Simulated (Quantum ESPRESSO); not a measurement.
Run report: CaF, workfunction calculation

CaF (2 atoms in the cell), computed with Kohn-Sham DFT of a periodic cell, PBE, PseudoDojo 0.4.1 SR PBE standard (Quantum ESPRESSO 7.5).

The run did not end well.

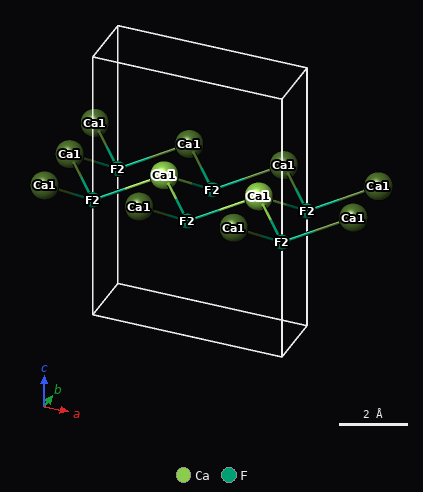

Figure 1. The input geometry (ball-and-stick view of the 2 × 1 repeat of the cell, with the vacuum cut short, seen slightly off an axis; neighbours outside the cell are drawn fainter; atoms are numbered from 1 in the order of the input).

The input:
```
&CONTROL
  calculation = 'scf'
  prefix = 'pwscf'
  outdir = './tmp'
  pseudo_dir = './pseudo'
  tprnfor = .true.
  disk_io = 'low'
  tefield = .true.
  dipfield = .true.
/
&SYSTEM
  ibrav = 0
  celldm(1) = 8
  nat = 2
  ntyp = 2
  ecutwfc = 84
  nbnd = 15
  occupations = 'smearing'
  smearing = 'fd'
  degauss = 0.00367493
  edir = 3
  emaxpos = 0.7742
  eopreg = 0.0392
  eamp = 0
/
&ELECTRONS
  conv_thr = 2d-09
  electron_maxstep = 150
  mixing_beta = 0.3
  mixing_mode = 'local-TF'
/
ATOMIC_SPECIES
Ca    40.0780 Ca.upf
F     18.9984 F.upf
CELL_PARAMETERS alat
  0.8798966403059  -0.0000000000000   0.0000000000000
 -0.4399471390741   0.7620131624941   0.0000000000000
  0.0000000000000   0.0000000000000   6.0300357503205
ATOMIC_POSITIONS crystal
Ca     0.6666700000    0.3333300000    0.3107600000
F      0.0000000000    0.0000000000    0.2768400000
K_POINTS automatic
8 8 1 0 0 0
```

Run on 1 thread of Arm Neoverse V1, 24 GiB of memory available, shared host.

Launch command:
```bash
OMP_NUM_THREADS=1 pw.x -in pw.in > pw.out
```

The program's output:
```
This program is part of the open-source Quantum ESPRESSO suite
     for quantum simulation of materials; please cite
         "P. Giannozzi et al., J. Phys.:Condens. Matter 21 395502 (2009);
         "P. Giannozzi et al., J. Phys.:Condens. Matter 29 465901 (2017);
         "P. Giannozzi et al., J. Chem. Phys. 152 154105 (2020);
          URL
     in publications or presentations arising from this work. More details at

     Presently no symmetry can be used with electric field

     G-vector sticks info
     --------------------
     sticks:   dense  smooth     PW     G-vecs:    dense   smooth      PW
     Sum        1159    1159    349               215471   215471   35651

     Using Slab Decomposition

     bravais-lattice index     =            0
     lattice parameter (alat)  =       8.0000  a.u.
     unit-cell volume          =    2070.0650 (a.u.)^3
     number of atoms/cell      =            2
     number of atomic types    =            2
     number of electrons       =        17.00
     number of Kohn-Sham states=           15
     kinetic-energy cutoff     =      84.0000  Ry
     charge density cutoff     =     336.0000  Ry
     scf convergence threshold =      2.0E-09
     mixing beta               =       0.3000
     number of iterations used =            8  local-TF  mixing
     Exchange-correlation= PBE
                           (   1   4   3   4   0   0   0)

     celldm(1)=   8.000000  celldm(2)=   0.000000  celldm(3)=   0.000000
     celldm(4)=   0.000000  celldm(5)=   0.000000  celldm(6)=   0.000000

     crystal axes: (cart. coord. in units of alat)
               a(1) = (   0.879897  -0.000000   0.000000 )
               a(2) = (  -0.439947   0.762013   0.000000 )
               a(3) = (   0.000000   0.000000   6.030036 )

     reciprocal axes: (cart. coord. in units 2 pi/alat)
               b(1) = (  1.136497  0.656155 -0.000000 )
               b(2) = (  0.000000  1.312313 -0.000000 )
               b(3) = ( -0.000000 -0.000000  0.165836 )

     PseudoPot. # 1 for Ca read from file:
     Ca.upf
     Pseudo is Norm-conserving + core correction, Zval = 10.0
     Generated using ONCVPSP code by D. R. Hamann
     Using radial grid of 1766 points,  6 beta functions with:
                l(1) =   0
                l(2) =   0
                l(3) =   1
                l(4) =   1
                l(5) =   2
                l(6) =   2

     PseudoPot. # 2 for F  read from file:
     F.upf
     Pseudo is Norm-conserving + core correction, Zval =  7.0
     Generated using ONCVPSP code by D. R. Hamann
     Using radial grid of  832 points,  5 beta functions with:
                l(1) =   0
                l(2) =   0
                l(3) =   1
                l(4) =   1
                l(5) =   2

     atomic species   valence    mass     pseudopotential
     Ca               10.00    40.07800     Ca( 1.00)
     F                 7.00    18.99840     F ( 1.00)

     No symmetry found

   Cartesian axes

     site n.     atom                  positions (alat units)
         1        Ca     tau(   1) = (   0.4399531   0.2540018   1.8738939  )
         2        F      tau(   2) = (   0.0000000   0.0000000   1.6693551  )

     number of k points=    34  Fermi-Dirac smearing, width (Ry)=  0.0037
                       cart. coord. in units 2pi/alat
        k(    1) = (   0.0000000   0.0000000   0.0000000), wk =   0.0312500
        k(    2) = (   0.0000000   0.1640392   0.0000000), wk =   0.0625000
        k(    3) = (   0.0000000   0.3280783   0.0000000), wk =   0.0625000
        k(    4) = (   0.0000000   0.4921175   0.0000000), wk =   0.0625000
        k(    5) = (   0.0000000  -0.6561566   0.0000000), wk =   0.0312500
        k(    6) = (   0.1420621   0.0820194   0.0000000), wk =   0.0625000
        k(    7) = (   0.1420621   0.2460585   0.0000000), wk =   0.0625000
        k(    8) = (   0.1420621   0.4100977   0.0000000), wk =   0.0625000
        k(    9) = (   0.1420621   0.5741368   0.0000000), wk =   0.0625000
        k(   10) = (   0.1420621  -0.5741373   0.0000000), wk =   0.0625000
        k(   11) = (   0.1420621  -0.4100981   0.0000000), wk =   0.0625000
        k(   12) = (   0.1420621  -0.2460590   0.0000000), wk =   0.0625000
        k(   13) = (   0.1420621  -0.0820198   0.0000000), wk =   0.0625000
        k(   14) = (   0.2841243   0.1640387   0.0000000), wk =   0.0625000
        k(   15) = (   0.2841243   0.3280779   0.0000000), wk =   0.0625000
        k(   16) = (   0.2841243   0.4921170   0.0000000), wk =   0.0625000
        k(   17) = (   0.2841243   0.6561562   0.0000000), wk =   0.0625000
        k(   18) = (   0.2841243  -0.4921179   0.0000000), wk =   0.0625000
        k(   19) = (   0.2841243  -0.3280788   0.0000000), wk =   0.0625000
        k(   20) = (   0.2841243  -0.1640396   0.0000000), wk =   0.0625000
        k(   21) = (   0.2841243  -0.0000004   0.0000000), wk =   0.0625000
        k(   22) = (   0.4261864   0.2460581   0.0000000), wk =   0.0625000
        k(   23) = (   0.4261864   0.4100972   0.0000000), wk =   0.0625000
        k(   24) = (   0.4261864   0.5741364   0.0000000), wk =   0.0625000
        k(   25) = (   0.4261864   0.7381756   0.0000000), wk =   0.0625000
        k(   26) = (   0.4261864  -0.4100986   0.0000000), wk =   0.0625000
        k(   27) = (   0.4261864  -0.2460594   0.0000000), wk =   0.0625000
        k(   28) = (   0.4261864  -0.0820202   0.0000000), wk =   0.0625000
        k(   29) = (   0.4261864   0.0820189   0.0000000), wk =   0.0625000
        k(   30) = (  -0.5682486  -0.3280774   0.0000000), wk =   0.0312500
        k(   31) = (  -0.5682486  -0.1640383   0.0000000), wk =   0.0625000
        k(   32) = (  -0.5682486   0.0000009   0.0000000), wk =   0.0625000
        k(   33) = (  -0.5682486   0.1640400   0.0000000), wk =   0.0625000
        k(   34) = (  -0.5682486  -0.9842341   0.0000000), wk =   0.0312500

     Dense  grid:   215471 G-vectors     FFT dimensions: (  45,  45, 288)

     Initial potential from superposition of free atoms

     starting charge      16.9951, renormalised to      17.0000

     negative rho (up, down):  2.235E-05 0.000E+00

     Adding external electric field

     Computed dipole along edir(3) :
        Dipole                0.0033 Ry au,          0.0084 Debye
        Dipole field          0.0000 Ry au,

        Potential amp.       -0.0019 Ry
        Total length         46.3493 bohr

     Starting wfcs are    9 randomized atomic wfcs +    6 random wfcs

     Self-consistent Calculation

     iteration #  1     ecut=    84.00 Ry     beta= 0.30
     Davidson diagonalization with overlap
     ethr =  1.00E-02,  avg # of iterations =  9.5

     negative rho (up, down):  1.115E-08 0.000E+00

     Adding external electric field

     Computed dipole along edir(3) :
        Dipole               -0.0049 Ry au,         -0.0124 Debye
        Dipole field         -0.0000 Ry au,

        Potential amp.        0.0027 Ry
        Total length         46.3493 bohr

     total energy              =    -126.95781116 Ry
     estimated scf accuracy    <       0.24848486 Ry

     iteration #  2     ecut=    84.00 Ry     beta= 0.30
     Davidson diagonalization with overlap
     ethr =  1.46E-03,  avg # of iterations =  1.2

     Adding external electric field

     Computed dipole along edir(3) :
        Dipole               -0.0251 Ry au,         -0.0639 Debye
        Dipole field         -0.0002 Ry au,

        Potential amp.        0.0141 Ry
        Total length         46.3493 bohr

     total energy              =    -126.90488954 Ry
     estimated scf accuracy    <       0.13106499 Ry

     iteration #  3     ecut=    84.00 Ry     beta= 0.30
     Davidson diagonalization with overlap
     ethr =  7.71E-04,  avg # of iterations =  2.5

     Adding external electric field

     Computed dipole along edir(3) :
        Dipole               -0.0276 Ry au,         -0.0703 Debye
        Dipole field         -0.0002 Ry au,

        Potential amp.        0.0156 Ry
        Total length         46.3493 bohr

     total energy              =    -126.92571019 Ry
     estimated scf accuracy    <       0.00985206 Ry

     iteration #  4     ecut=    84.00 Ry     beta= 0.30
     Davidson diagonalization with overlap
     c_bands:  1 eigenvalues not converged
     c_bands:  1 eigenvalues not converged
     c_bands:  1 eigenvalues not converged
     ethr =  5.80E-05,  avg # of iterations =  8.2

     Adding external electric field

     Computed dipole along edir(3) :
        Dipole               -0.0352 Ry au,         -0.0895 Debye
        Dipole field         -0.0002 Ry au,

        Potential amp.        0.0198 Ry
        Total length         46.3493 bohr

     total energy              =    -126.92497121 Ry
     estimated scf accuracy    <       0.00484987 Ry

     iteration #  5     ecut=    84.00 Ry     beta= 0.30
     Davidson diagonalization with overlap
     ethr =  2.85E-05,  avg # of iterations =  3.3

     Adding external electric field

     Computed dipole along edir(3) :
        Dipole               -0.0529 Ry au,         -0.1344 Debye
        Dipole field         -0.0003 Ry au,

        Potential amp.        0.0298 Ry
        Total length         46.3493 bohr

     total energy              =    -126.92504099 Ry
     estimated scf accuracy    <       0.00260455 Ry

     iteration #  6     ecut=    84.00 Ry     beta= 0.30
     Davidson diagonalization with overlap
     ethr =  1.53E-05,  avg # of iterations =  5.5

     negative rho (up, down):  1.197E-03 0.000E+00

     Adding external electric field

     Computed dipole along edir(3) :
        Dipole               -0.0555 Ry au,         -0.1412 Debye
        Dipole field         -0.0003 Ry au,

        Potential amp.        0.0313 Ry
        Total length         46.3493 bohr

     total energy              =    -126.92429898 Ry
     estimated scf accuracy    <       0.00480859 Ry

     iteration #  7     ecut=    84.00 Ry     beta= 0.30
     Davidson diagonalization with overlap
     ethr =  1.53E-05,  avg # of iterations =  2.0

     negative rho (up, down):  4.509E-03 0.000E+00

     Adding external electric field

     Computed dipole along edir(3) :
        Dipole               -0.0948 Ry au,         -0.2410 Debye
        Dipole field         -0.0006 Ry au,

        Potential amp.        0.0534 Ry
        Total length         46.3493 bohr

     total energy              =    -126.92465609 Ry
     estimated scf accuracy    <       0.00123705 Ry

     iteration #  8     ecut=    84.00 Ry     beta= 0.30
     Davidson diagonalization with overlap
     ethr =  7.28E-06,  avg # of iterations =  8.7

     negative rho (up, down):  5.044E-03 0.000E+00

     Adding external electric field

     Computed dipole along edir(3) :
        Dipole               -0.1020 Ry au,         -0.2593 Debye
        Dipole field         -0.0006 Ry au,

        Potential amp.        0.0574 Ry
        Total length         46.3493 bohr

     total energy              =    -126.92445725 Ry
     estimated scf accuracy    <       0.00083347 Ry

     iteration #  9     ecut=    84.00 Ry     beta= 0.30
     Davidson diagonalization with overlap
     ethr =  4.90E-06,  avg # of iterations =  2.2

     negative rho (up, down):  3.252E-03 0.000E+00

     Adding external electric field

     Computed dipole along edir(3) :
        Dipole               -0.1776 Ry au,         -0.4514 Debye
        Dipole field         -0.0011 Ry au,

        Potential amp.        0.0999 Ry
        Total length         46.3493 bohr

     total energy              =    -126.92440214 Ry
     estimated scf accuracy    <       0.00078263 Ry

     iteration # 10     ecut=    84.00 Ry     beta= 0.30
     Davidson diagonalization with overlap
     ethr =  4.60E-06,  avg # of iterations =  7.4

     negative rho (up, down):  2.213E-03 0.000E+00

     Adding external electric field

     Computed dipole along edir(3) :
        Dipole               -0.1876 Ry au,         -0.4769 Debye
        Dipole field         -0.0011 Ry au,

        Potential amp.        0.1056 Ry
        Total length         46.3493 bohr

     total energy              =    -126.92449136 Ry
     estimated scf accuracy    <       0.00025109 Ry

     iteration # 11     ecut=    84.00 Ry     beta= 0.30
     Davidson diagonalization with overlap
     ethr =  1.48E-06,  avg # of iterations =  2.9

     negative rho (up, down):  2.679E-04 0.000E+00

     Adding external electric field

     Computed dipole along edir(3) :
        Dipole               -0.2116 Ry au,         -0.5379 Debye
        Dipole field         -0.0013 Ry au,

        Potential amp.        0.1191 Ry
        Total length         46.3493 bohr

     total energy              =    -126.92450086 Ry
     estimated scf accuracy    <       0.00032619 Ry

     iteration # 12     ecut=    84.00 Ry     beta= 0.30
     Davidson diagonalization with overlap
     ethr =  1.48E-06,  avg # of iterations =  7.6

     negative rho (up, down):  4.026E-04 0.000E+00

     Adding external electric field

     Computed dipole along edir(3) :
        Dipole               -0.2235 Ry au,         -0.5681 Debye
        Dipole field         -0.0014 Ry au,

        Potential amp.        0.1258 Ry
        Total length         46.3493 bohr

     total energy              =    -126.92437351 Ry
     estimated scf accuracy    <       0.00025492 Ry

     iteration # 13     ecut=    84.00 Ry     beta= 0.30
     Davidson diagonalization with overlap
     ethr =  1.48E-06,  avg # of iterations =  3.5

     negative rho (up, down):  1.265E-03 0.000E+00

     Adding external electric field

     Computed dipole along edir(3) :
        Dipole               -0.2057 Ry au,         -0.5229 Debye
        Dipole field         -0.0012 Ry au,

        Potential amp.        0.1158 Ry
        Total length         46.3493 bohr

     total energy              =    -126.92439663 Ry
     estimated scf accuracy    <       0.00016092 Ry

     iteration # 14     ecut=    84.00 Ry     beta= 0.30
     Davidson diagonalization with overlap
     ethr =  9.47E-07,  avg # of iterations =  6.6

     negative rho (up, down):  1.030E-03 0.000E+00

     Adding external electric field

     Computed dipole along edir(3) :
        Dipole               -0.2057 Ry au,         -0.5228 Debye
        Dipole field         -0.0012 Ry au,

        Potential amp.        0.1157 Ry
        Total length         46.3493 bohr

     total energy              =    -126.92446236 Ry
     estimated scf accuracy    <       0.00001786 Ry

     iteration # 15     ecut=    84.00 Ry     beta= 0.30
     Davidson diagonalization with overlap
     ethr =  1.05E-07,  avg # of iterations =  3.9

     negative rho (up, down):  2.790E-04 0.000E+00

     Adding external electric field

     Computed dipole along edir(3) :
        Dipole               -0.1898 Ry au,         -0.4823 Debye
        Dipole field         -0.0012 Ry au,

        Potential amp.        0.1068 Ry
        Total length         46.3493 bohr

     total energy              =    -126.92446892 Ry
     estimated scf accuracy    <       0.00000825 Ry

     iteration # 16     ecut=    84.00 Ry     beta= 0.30
     Davidson diagonalization with overlap
     ethr =  4.86E-08,  avg # of iterations =  6.4

     negative rho (up, down):  4.226E-04 0.000E+00

     Adding external electric field

     Computed dipole along edir(3) :
        Dipole               -0.1937 Ry au,         -0.4923 Debye
        Dipole field         -0.0012 Ry au,

        Potential amp.        0.1090 Ry
        Total length         46.3493 bohr

     total energy              =    -126.92447003 Ry
     estimated scf accuracy    <       0.00000879 Ry

     iteration # 17     ecut=    84.00 Ry     beta= 0.30
     Davidson diagonalization with overlap
     ethr =  4.86E-08,  avg # of iterations =  3.4

     negative rho (up, down):  4.008E-04 0.000E+00

     Adding external electric field

     Computed dipole along edir(3) :
        Dipole               -0.1947 Ry au,         -0.4948 Debye
        Dipole field         -0.0012 Ry au,

        Potential amp.        0.1095 Ry
        Total length         46.3493 bohr

     total energy              =    -126.92446913 Ry
     estimated scf accuracy    <       0.00000337 Ry

     iteration # 18     ecut=    84.00 Ry     beta= 0.30
     Davidson diagonalization with overlap
     ethr =  1.98E-08,  avg # of iterations =  2.0

     negative rho (up, down):  6.650E-05 0.000E+00

     Adding external electric field

     Computed dipole along edir(3) :
        Dipole               -0.1916 Ry au,         -0.4870 Debye
        Dipole field         -0.0012 Ry au,

        Potential amp.        0.1078 Ry
        Total length         46.3493 bohr

     total energy              =    -126.92447360 Ry
     estimated scf accuracy    <       0.00000098 Ry

     iteration # 19     ecut=    84.00 Ry     beta= 0.30
     Davidson diagonalization with overlap
     c_bands:  1 eigenvalues not converged
     c_bands:  1 eigenvalues not converged
     c_bands:  1 eigenvalues not converged
     c_bands:  1 eigenvalues not converged
     c_bands:  1 eigenvalues not converged
     c_bands:  1 eigenvalues not converged
     ethr =  5.74E-09,  avg # of iterations =  7.8

     negative rho (up, down):  5.897E-05 0.000E+00

     Adding external electric field

     Computed dipole along edir(3) :
        Dipole               -0.1916 Ry au,         -0.4870 Debye
        Dipole field         -0.0012 Ry au,

        Potential amp.        0.1078 Ry
        Total length         46.3493 bohr

     total energy              =    -126.92447404 Ry
     estimated scf accuracy    <       0.00000011 Ry

     iteration # 20     ecut=    84.00 Ry     beta= 0.30
     Davidson diagonalization with overlap
     ethr =  6.32E-10,  avg # of iterations =  2.6

     negative rho (up, down):  2.818E-05 0.000E+00

     Adding external electric field

     Computed dipole along edir(3) :
        Dipole               -0.1914 Ry au,         -0.4865 Debye
        Dipole field         -0.0012 Ry au,

        Potential amp.        0.1077 Ry
        Total length         46.3493 bohr

     total energy              =    -126.92447393 Ry
     estimated scf accuracy    <       0.00000002 Ry

     iteration # 21     ecut=    84.00 Ry     beta= 0.30
     Davidson diagonalization with overlap
     ethr =  1.02E-10,  avg # of iterations =  2.6

     negative rho (up, down):  1.148E-05 0.000E+00

     Adding external electric field

     Computed dipole along edir(3) :
        Dipole               -0.1913 Ry au,         -0.4863 Debye
        Dipole field         -0.0012 Ry au,

        Potential amp.        0.1077 Ry
        Total length         46.3493 bohr

     total energy              =    -126.92447389 Ry
     estimated scf accuracy    <          5.5E-09 Ry

     iteration # 22     ecut=    84.00 Ry     beta= 0.30
     Davidson diagonalization with overlap
```

Outcome:

| quantity | value |
| --- | --- |
| outcome | stopped at the time limit |
| wall time | 10 min |
| peak memory | 0.52 GiB |

Diagnosis:

The run was cut off by its time limit, so the output is incomplete. Notes on the run: negative rho.
